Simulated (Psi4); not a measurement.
# Run report: SnHClF, field calculation

The run: field calculation of SnHClF, multiplicity 2. Method and program: wB97/3-21G, UKS, DKH2, in an applied electric field, ddCOSMO solvent dimethylsulfoxide (Psi4 1.11).

The geometry comes from this level: PBE0-D4/def2-TZVP.

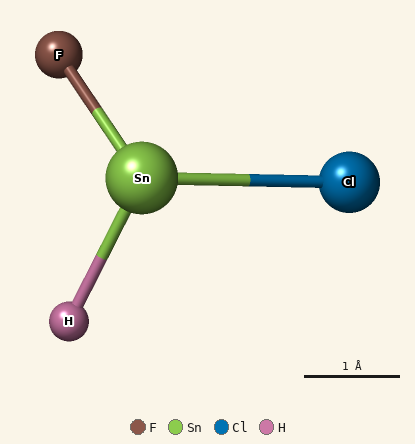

**Figure 1.** The structure as given in the input (ball-and-stick view, seen at a tilt). Sticks mark near contacts.

Input (calc.py):
```python
import psi4

psi4.set_memory('1600 MB')
psi4.set_num_threads(1)
psi4.set_output_file('clfhsn.out', False)

with open('clfhsn.xyz') as f:
    atoms = ''.join(f.readlines()[2:])
molecule = psi4.geometry('0 2\n' + atoms + 'symmetry c1\nno_reorient\nno_com')

psi4.set_options({
    'basis': '3-21G',
    'reference': 'uks',
    'scf_type': 'pk',
    'perturb_h': True,
    'perturb_with': 'dipole',
    'perturb_dipole': [0.002, 0.0, 0.0],
    'dft_pruning_scheme': 'robust',
    'soscf': True,
    'diis_max_vecs': 8,
    'relativistic': 'dkh',
    'dkh_order': 2,
    'ddx': True,
    'ddx_model': 'cosmo',
    'ddx_solvent': 'dimethylsulfoxide',
    'ddx_radii_set': 'uff',
})

e_tot = psi4.energy("wb97")
print('E =', round(e_tot, 9))
for k, v in sorted(psi4.core.scalar_variables().items()):
    print(f'{k:45s} {v:18.10f}')
```

File clfhsn.xyz:
```
4
ClFHSn
F     -1.514800     0.261000     0.860600
Sn    -0.250500    -0.208700    -0.509900
Cl     1.378000    -1.422400     0.633500
H      0.442800     1.309900    -1.004300
```

Run as:
```bash
python calc.py
```

Output:
```
Psi4 1.11 release

Relativistic analytic gradients are not implemented yet, re-routing to finite differences.
  PCM or DDX continuum solvation does not make use of molecular symmetry: further calculations in C1 point group.

   => Loading Basis Set <=

    Name: 3-21G
    Role: ORBITAL
    Keyword: BASIS

         ---------------------------------------------------------
                                   SCF
                              UKS Reference
                        1 Threads,   1525 MiB Core
         ---------------------------------------------------------

  ==> Geometry <==

    Molecular point group: c1
    Full point group: C1

    Geometry (in Angstrom), charge = 0, multiplicity = 2:

       Center              X                  Y                   Z               Mass
    ------------   -----------------  -----------------  -----------------  -----------------
         F           -1.514800000000     0.261000000000     0.860600000000    18.998403162730
         SN          -0.250500000000    -0.208700000000    -0.509900000000   119.902201630000
         CL           1.378000000000    -1.422400000000     0.633500000000    34.968852682000
         H            0.442800000000     1.309900000000    -1.004300000000     1.007825032230

  Running in c1 symmetry.

  Rotational constants: A =      0.20822  B =      0.08323  C =      0.07313 [cm^-1]
  Rotational constants: A =   6242.29377  B =   2495.12032  C =   2192.44308 [MHz]
  Nuclear repulsion =  360.501946980418438

  Charge       = 0
  Multiplicity = 2
  Electrons    = 77
  Nalpha       = 39
  Nbeta        = 38

  ==> Algorithm <==

  SCF Algorithm Type is PK.
  DIIS enabled.
  MOM disabled.
  Fractional occupation disabled.
  Guess Type is SAD.
  Energy threshold   = 1.00e-06
  Density threshold  = 1.00e-06
  Integral threshold = 1.00e-12

  ==> Primary Basis <==

  Basis Set: 3-21G
    Blend: 3-21G
    Number of shells: 27
    Number of basis functions: 57
    Number of Cartesian functions: 57
    Spherical Harmonics?: false
    Max angular momentum: 2

  ==> DFT Potential <==

   => LibXC <=

    Version 7.1.2

   => Composite Functional: WB97 <=

    wB97 GGA Exchange-Correlation Functional

    Deriv               =              1
    GGA                 =           TRUE
    Meta                =          FALSE

    Exchange Hybrid     =          FALSE
    MP2 Hybrid          =          FALSE

   => Exchange-Correlation Functionals <=

    1.0000   wB97 range-separated functional

   => Exact (HF) Exchange <=

    1.0000            HF,LR [omega = 0.4000]

   => LibXC Density Thresholds  <==

    XC_HYB_GGA_XC_WB97:  1.00E-14

   => Molecular Quadrature <=

    Radial Scheme          =       TREUTLER
    Pruning Scheme         =         ROBUST
    Pruning Type           =         REGION
    Nuclear Scheme         =       TREUTLER

    Blocking Scheme        =         OCTREE
    BS radius alpha        =              1
    Pruning alpha          =              1
    Radial Points          =             75
    Spherical Points       =            302
    Total Points           =          65812
    Total Blocks           =            565
    Max Points             =            255
    Max Functions          =             54
    Weights Tolerance      =       1.00E-15

   => Loading Basis Set <=

    Name: (3-21G AUX)
    Role: DECON
    Keyword: BASIS_RELATIVISTIC

  +----------------------------------------------------------------+
  |                                                                |
  |                        888      888 Y8b    d8Y                 |
  |                        888      888  Y8b  d8Y                  |
  |                        888      888   Y8888Y                   |
  |                    .d88888  .d88888    Y88Y                    |
  |                   d88  888 d88  888    d88b                    |
  |                   888  888 888  888   d8888b                   |
  |                   Y88b 888 Y88b 888  d8Y  Y8b                  |
  |                     Y88888   Y88888 d8Y    Y8b                 |
  |                                                                |
  |                              |
  |                         Version: 0.7.0                         |
  |                                                                |
  +----------------------------------------------------------------+
    enable_fmm              = True
    eta                     = 0.1
    fmm_local_lmax          = 6
    fmm_multipole_lmax      = 9
    incore                  = False
    jacobi_n_diis           = 20
    lmax                    = 9
    logfile                 =
    maxiter                 = 100
    n_lebedev               = 302
    n_proc                  = 1
    shift                   = -1.0
    solvent_kappa           = 0.0
    solvent_epsilon         = 46.826
    solvent_epsilon_optical = 2.179
    tol                     = 1e-08

    DDX numerical integration setup:

    dft_block_scheme     = ATOMIC
    dft_nuclear_scheme   = BECKE
    dft_pruning_scheme   = ROBUST
    dft_radial_points    = 35
    dft_radial_scheme    = BECKE
    dft_spherical_points = 110

    Cavity sphere setup (in Angstrom):

    Charge       X            Y            Z          Radius
    ------   ----------   ----------   ----------   ----------
      9.00    -1.514800     0.261000     0.860600     1.850200
     50.00    -0.250500    -0.208700    -0.509900     2.415600
     17.00     1.378000    -1.422400     0.633500     2.170850
      1.00     0.442800     1.309900    -1.004300     1.587300

    Cavity sphere setup (in Bohr):

    Charge       X            Y            Z          Radius
    ------   ----------   ----------   ----------   ----------
      9.00    -2.862557     0.493219     1.626298     3.496371
     50.00    -0.473376    -0.394386    -0.963571     4.564822
     17.00     2.604043    -2.687946     1.197142     4.102312
      1.00     0.836771     2.475352    -1.897852     2.999562

  ==> Integral Setup <==

  Using in-core PK algorithm.
   Calculation information:
      Number of atoms:                   4
      Number of AO shells:              27
      Number of primitives:             60
      Number of atomic orbitals:        57
      Number of basis functions:        57

      Integral cutoff                 1.00e-12
      Number of threads:                 1

  Performing in-core PK
  Using 4101093 doubles for integral storage.
  We computed 55288 shell quartets total.
  Whereas there are 71631 unique shell quartets.

  Computing range-separated integrals for PK
  We computed 55288 wK shell quartets total.
  Whereas there are 71631 wK unique shell quartets.

  ==> DiskJK: Disk-Based J/K Matrices <==

    J tasked:                  Yes
    K tasked:                   No
    wK tasked:                 Yes
    Omega:               4.000E-01
    Memory [MiB]:             1076
    Schwarz Cutoff:          1E-12

  Cached 100.0% of DFT collocation blocks in 0.067 [GiB].

  Perturbing V by 0.002000 mu(x).
    Computing 2-order Douglas-Kroll-Hess integrals.
    Adding Douglas-Kroll-Hess corrections to the potential integrals.
  Minimum eigenvalue in the overlap matrix is 1.2678787481E-03.
  Reciprocal condition number of the overlap matrix is 3.0685200744E-04.
    Using symmetric orthogonalization.

  ==> Pre-Iterations <==

  SCF Guess: Superposition of Atomic Densities via on-the-fly atomic UHF (no occupation information).

   -------------------------
    Irrep   Nso     Nmo
   -------------------------
     A         57      57
   -------------------------
    Total      57      57
   -------------------------

  ==> Iterations <==

                        Total Energy        Delta E     RMS |[F,P]|

   @UKS iter SAD: -6655.54112480714230   -6.65554e+03   0.00000e+00
   @UKS iter   1: -6659.79754325791419   -4.25642e+00   1.10540e-02 DIIS/ADIIS
   @UKS iter   2: -6659.97967838665045   -1.82135e-01   2.25033e-03 DIIS/ADIIS
   @UKS iter   3: -6659.98484723551974   -5.16885e-03   9.21889e-04 SOKS, nmicro=5
   @UKS iter   4: -6659.98614261994771   -1.29538e-03   3.99269e-05 SOKS, nmicro=5
   @UKS iter   5: -6659.98615374742440   -1.11275e-05   7.65403e-06 SOKS, nmicro=5
   @UKS iter   6: -6659.98615415180939   -4.04385e-07   1.47133e-06 SOKS, nmicro=5
   @UKS iter   7: -6659.98615416621124   -1.44018e-08   2.77388e-07 SOKS, nmicro=conv
  Energy and wave function converged.

  ==> Post-Iterations <==

   Electrons on quadrature grid:
      Nalpha   =   38.9999892454 ; deviation = -1.075e-05
      Nbeta    =   37.9999896196 ; deviation = -1.038e-05
      Ntotal   =   76.9999788650 ; deviation = -2.113e-05

   @Spin Contamination Metric:   6.398317249E-03
   @S^2 Expected:                7.500000000E-01
   @S^2 Observed:                7.563983172E-01
   @S   Expected:                5.000000000E-01
   @S   Observed:                5.000000000E-01

    Orbital Energies [Eh]
    ---------------------

    Alpha Occupied:

       1A   -1044.214860     2A   -158.859300     3A   -144.495741
       4A   -144.495421     5A   -144.495001     6A   -100.598286
       7A    -30.951672     8A    -25.798263     9A    -25.796671
      10A    -25.795495    11A    -24.345813    12A    -17.868869
      13A    -17.868027    14A    -17.867037    15A    -17.866818
      16A    -17.865984    17A     -9.399469    18A     -7.162226
      19A     -7.154485    20A     -7.154076    21A     -5.133545
      22A     -3.526615    23A     -3.522137    24A     -3.520895
      25A     -1.277982    26A     -1.244395    27A     -1.238839
      28A     -1.237050    29A     -1.234143    30A     -1.184993
      31A     -0.959296    32A     -0.640635    33A     -0.504605
      34A     -0.500087    35A     -0.475931    36A     -0.452235
      37A     -0.443573    38A     -0.439453    39A     -0.325731

    Alpha Virtual:

      40A      0.077336    41A      0.094743    42A      0.155043
      43A      0.267899    44A      0.310304    45A      0.329644
      46A      0.386377    47A      0.666611    48A      0.716770
      49A      0.724982    50A      0.849498    51A      1.158663
      52A      2.010379    53A      2.018726    54A      2.130817
      55A      2.541113    56A      3.335425    57A    170.996498

    Beta Occupied:

       1A   -1044.214371     2A   -158.858918     3A   -144.495368
       4A   -144.494956     5A   -144.494520     6A   -100.597571
       7A    -30.951229     8A    -25.797672     9A    -25.795942
      10A    -25.795089    11A    -24.343940    12A    -17.868367
      13A    -17.867343    14A    -17.866634    15A    -17.866210
      16A    -17.865467    17A     -9.399055    18A     -7.160960
      19A     -7.153705    20A     -7.153588    21A     -5.131923
      22A     -3.525130    23A     -3.519972    24A     -3.519530
      25A     -1.273558    26A     -1.241632    27A     -1.235851
      28A     -1.234721    29A     -1.231318    30A     -1.179185
      31A     -0.953284    32A     -0.618919    33A     -0.489347
      34A     -0.485030    35A     -0.463719    36A     -0.440123
      37A     -0.438301    38A     -0.428147

    Beta Virtual:

      39A     -0.079260    40A      0.080732    41A      0.097889
      42A      0.170486    43A      0.265467    44A      0.317984
      45A      0.340610    46A      0.394992    47A      0.667251
      48A      0.719392    49A      0.727240    50A      0.852644
      51A      1.178368    52A      2.017164    53A      2.023488
      54A      2.137599    55A      2.542026    56A      3.342050
      57A    170.997367

    Final Occupation by Irrep:
              A
    DOCC [    38 ]
    SOCC [     1 ]
    NA   [    39 ]
    NB   [    38 ]

  @UKS Final Energy: -6659.98615416621124

   => Energetics <=

    Nuclear Repulsion Energy =            360.5019469804184382
    One-Electron Energy =               -9879.5252967218821141
    Two-Electron Energy =                3044.5045946510567774
    DFT Exchange-Correlation Energy =    -185.4527158528613313
    Empirical Dispersion Energy =           0.0000000000000000
    VV10 Nonlocal Energy =                  0.0000000000000000
    DD Solvation Energy =                 -0.0146832229428457
    Total Energy =                      -6659.9861541662112359

  UHF NO Occupations:
  HONO-2 :   37  A 1.9992299
  HONO-1 :   38  A 1.9980082
  HONO-0 :   39  A 1.0000000
  LUNO+0 :   40  A 0.0019918
  LUNO+1 :   41  A 0.0007701
  LUNO+2 :   42  A 0.0004171
  LUNO+3 :   43  A 0.0000068

Computation Completed

Properties will be evaluated at   0.000000,   0.000000,   0.000000 [a0]

Properties computed using the SCF density matrix

 Multipole Moments:

 ------------------------------------------------------------------------------------
     Multipole            Electronic (a.u.)      Nuclear  (a.u.)        Total (a.u.)
 ------------------------------------------------------------------------------------

 L = 1.  Multiply by 2.5417464519 to convert [e a0] to [Debye]
 Dipole X            :          3.6040775           -4.3263390           -0.7222615
 Dipole Y            :         59.1506140          -58.5000627            0.6505513
 Dipole Z            :         13.4573434          -15.0883293           -1.6309859
 Magnitude           :                                                    1.8986821

 ------------------------------------------------------------------------------------

	total time  =         12 seconds =       0.20 minutes
```

Standard output:
```
E = -6659.986154166
CURRENT ENERGY                                  -6659.9861541662
CURRENT REFERENCE ENERGY                        -6659.9861541662
DD SOLVATION ENERGY                                -0.0146832229
DFT FUNCTIONAL TOTAL ENERGY                     -6659.9714709433
DFT TOTAL ENERGY                                -6659.9714709433
DFT VV10 ENERGY                                     0.0000000000
DFT XC ENERGY                                    -185.4527158529
GRID ELECTRONS ALPHA                               38.9999892454
GRID ELECTRONS BETA                                37.9999896196
GRID ELECTRONS TOTAL                               76.9999788650
NUCLEAR REPULSION ENERGY                          360.5019469804
ONE-ELECTRON ENERGY                             -9879.5252967219
PCM POLARIZATION ENERGY                             0.0000000000
PE ENERGY                                           0.0000000000
SCF ITERATION ENERGY                            -6659.9861541662
SCF ITERATIONS                                      7.0000000000
SCF TOTAL ENERGY                                -6659.9861541662
TWO-ELECTRON ENERGY                              3044.5045946511
XC GRID RADIAL POINTS                              75.0000000000
XC GRID SPHERICAL POINTS                          302.0000000000
XC GRID TOTAL POINTS                            65812.0000000000
```

Results in brief:

```json
{"quantity": "outcome", "value": "converged"}
{"quantity": "total energy", "value": "−6659.986154 hartree"}
{"quantity": "solvation energy", "value": "−0.014683 hartree"}
{"quantity": "basis functions", "value": "57"}
{"quantity": "⟨S²⟩", "value": "0.756"}
{"quantity": "dipole moment", "value": "4.83 D"}
{"quantity": "hardware", "value": "1 thread of Intel Xeon (Sapphire Rapids), 16 GiB of memory available, shared host"}
{"quantity": "wall time", "value": "14 s"}
{"quantity": "peak memory", "value": "0.31 GiB"}
```

Remarks:

Settings chosen away from the usual ones: dft_pruning_scheme set to robust; soscf set to true; diis_max_vecs set to 8.
